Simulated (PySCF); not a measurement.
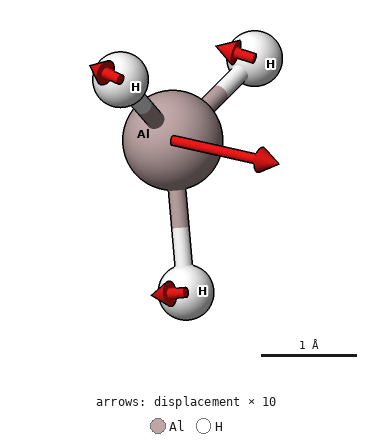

A relaxation of AlH3. The starting structure is drawn; red arrows show the displacements, magnified 10 times. The two geometries are superimposed by the best rigid fit.

Style: ball-and-stick. Shown from a free direction.

It is one of the separated products of a reaction.

Theory: PySCF, RKS PBE0-D4/def2-TZVP, density fitting. 

Which element moves most?

Aluminium: up to 0.13 Å, against 0.05 Å for hydrogen.

Describe the change and its energy.

The Al atom moves most after the best rigid fit: 0.13 Å. Largest moves by element: Al 0.13 Å, H 0.05 Å. Some distances before and after: Al–H 1.608 → 1.586 Å. Bond angles that change, for instance: H–Al–H 117.8° → 120.0°. Over 7 geometry steps the energy falls by 1.86 kcal/mol. The run took 6.3 s on 4 threads of Arm Neoverse V1, with other jobs on the host.
